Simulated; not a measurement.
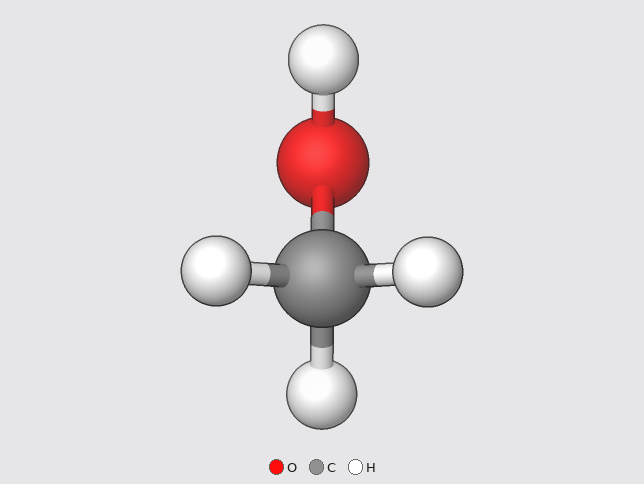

The picture shows a molecular structure as a ball-and-stick model. Every bond is drawn as one stick, whatever its order.

Computed geometry: PBE0-D4/def2-TZVP optimisation.

Which formula does it have?

Answer. CH₄O, 6 atoms: 1 carbon, 4 hydrogen and 1 oxygen.

How many bonds of each kind are drawn?

Answer. 3 C–H, 1 C–O, 1 O–H. Sticks follow a distance rule.

How many atoms are distinct by symmetry?

Answer. 5: 1 O, 1 C, 1 H, 1 H, 2 H.

More results for the same structure follow; atom numbers are the same in all pictures, views and colours differ.

### Geometry

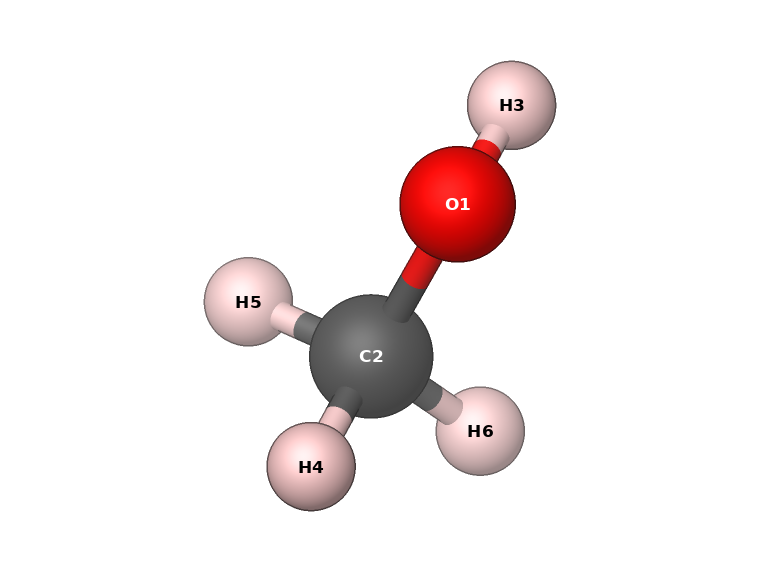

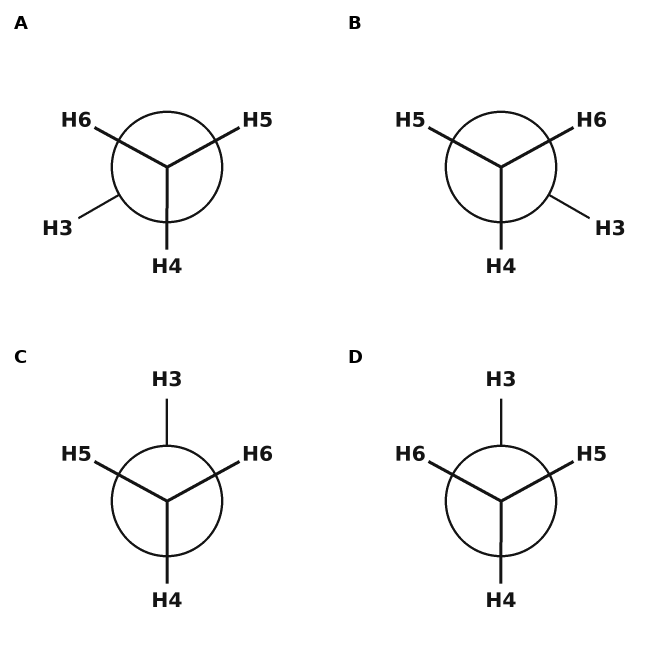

Atoms fade into the background with distance from the viewer. Bonds that would overlap in a projection are set slightly apart.

Which Newman projection shows the view along C2–O1, with C2 in front?

Answer. D. The torsion angle H4–C2–O1–H3 is 180°, antiperiplanar (anti).

### Electronic properties

Method: RKS PBE0-D4/def2-TZVP.

What is the dipole moment?

Answer. 1.67 D.

What is the harmonic zero-point energy?

Answer. 135.0 kJ/mol.

### Vibrations

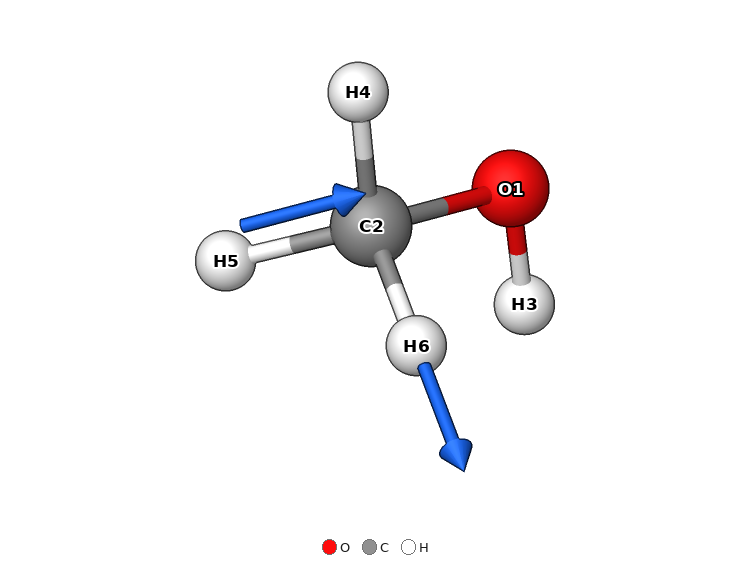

The arrows show one normal mode. Harmonic vibrations computed with RKS PBE0-D4/def2-TZVP at a stationary point of the same level.

What kind of motion is it?

Answer. Mostly out-of-phase stretching of 2 C–H bonds.

At what wavenumber does it lie?

Answer. 3057 cm⁻¹; it is mode 10 of 12 counted from the lowest.

### Charges

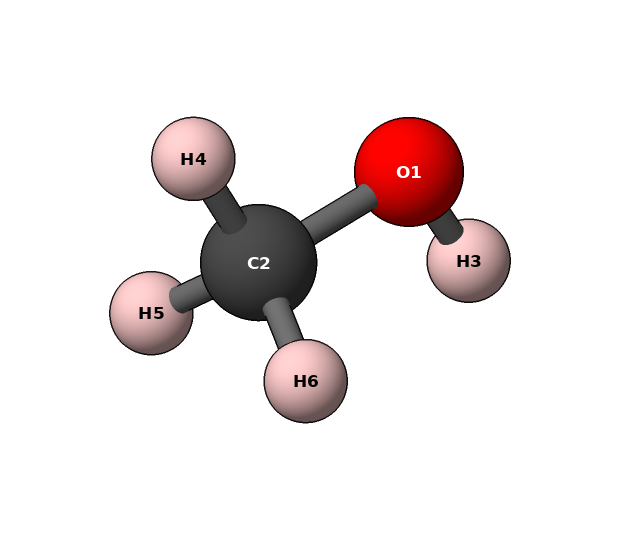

The questions are on Mulliken charges. Level of theory: RKS PBE0-D4/def2-TZVP.

List the Mulliken charges.

```csv
atom,value (e)
O1,−0.46
C2,−0.19
H3,0.31
H4,0.13
H5,0.11
H6,0.11
```

Mulliken values depend strongly on the basis set and can even reverse the polarity of a bond.

Wall times with 6 atoms in the input: PBE0-D4/def2-TZVP relaxation, 1.5 s; PBE0-D4/def2-TZVP vibrational analysis, 5.5 s. They ran on 4 threads of Intel Xeon 6975P-C. Launch command: `dft run in.yaml --threads 4 --pin off --events-out ev --progress --plain --max-ram 9574MiB`. Each time covers all that its run computed. The hosts were shared, and the program was a development build.
